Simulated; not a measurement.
# ClH$_{3}$OSSi: what the fields show

```xyz
7

O    -0.6897   -1.5316    0.3466
Si    0.0467   -0.5703   -0.8059
S    -0.3268    2.1187    0.7306
Cl    2.0762   -0.5600   -0.0310
H    -0.1711   -1.8159    1.1146
H     0.8494    2.5668    0.2338
H    -1.0552    2.7602   -0.2139
```

At this geometry the atoms fall into two loosely joined parts.

These are results of an electronic-structure code, RKS CAM-B3LYP/cc-pVDZ, not measurements.

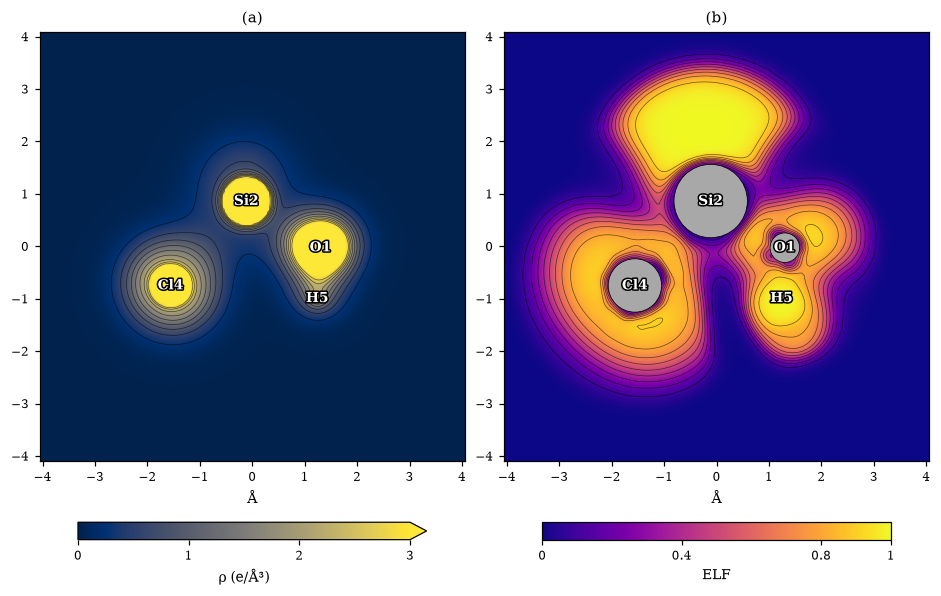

Figure 1. (a) electron density; (b) electron localisation function on the plane of atoms Si2, O1 and H5. Grey discs cover the atomic cores in the ELF map.

> Read the bonding off the picture.

- Atoms in the plane: O, Si, Cl and H.
- Si–O (1.67 Å): ρ at the midpoint is about 1 e/Å³; the ELF peaks at about 0.85 between the atoms (a shared but strongly polarised pair).
- Si–Cl (2.17 Å): ρ at the midpoint is about 0.7 e/Å³, with its minimum of 0.51 e/Å³ about 0.8 Å from Si; the ELF peaks at about 0.85 between the atoms; a polar covalent bond.
- O–H (0.97 Å): ρ at the midpoint is about 3.6 e/Å³; the ELF climbs to about 1 towards the hydrogen, as it does in any bond to H: an ordinary covalent bond to hydrogen.
- The ELF also peaks beside Cl4, O1 and Si2, away from the bonds: lone-pair regions.

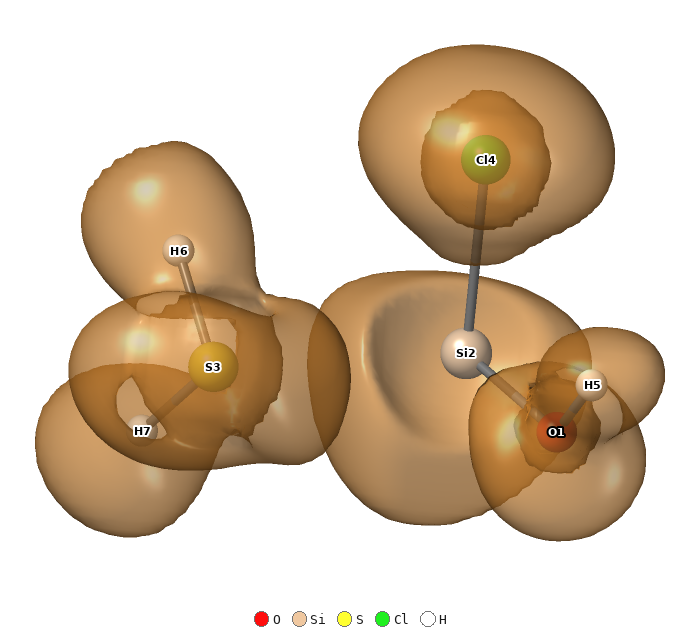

Figure 2. Isosurface of the electron localisation function at 0.75 (orange), seen across its widest extent. Only the valence region is drawn (cores and ρ < 0.01 e/Å³ removed).

> Describe the localisation domains.

The surface consists of one region on Cl in which the atom's valence shell and bonds are merged, one lobe on Si, pointing away from the bonds (lone pairs), one joined region spread over several atoms (H, O), in which their bonds and any lone pairs are merged and one joined region spread over several atoms (H, S), in which their bonds and any lone pairs are merged.

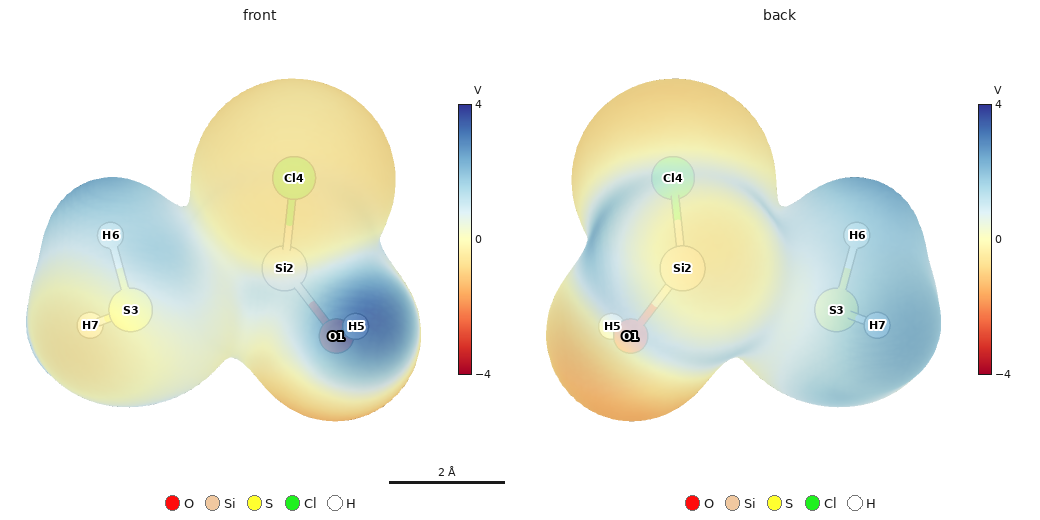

Figure 3. The electrostatic potential painted on the density surface at 0.004 e/bohr³, seen from the front and from behind; the colour scale runs from red (negative) to blue (positive).

> Which sites attract a positive test charge, and which a negative one?

A positive charge is drawn to the negative regions and a negative charge to the positive ones. The most negative region (about −1.5 V, or −35 kcal/mol for a unit charge) lies over O1, the most positive (about +3.2 V, or +74 kcal/mol for a unit charge) over H5. O1 is a likely acceptor of a hydrogen bond.

Time and hardware: the CAM-B3LYP/cc-pVDZ relaxation behind this (7 atoms in its input) took 24 s on 2 threads of AMD EPYC 9R45 (Zen 5), with a peak memory of 0.22 GiB. The command was `dft run input.yaml --threads 2 --pin off --max-ram 3072MiB --backend cpu --events-out ev --progress --plain --runs-dir out`. The host was shared with other jobs. The program was a development build.
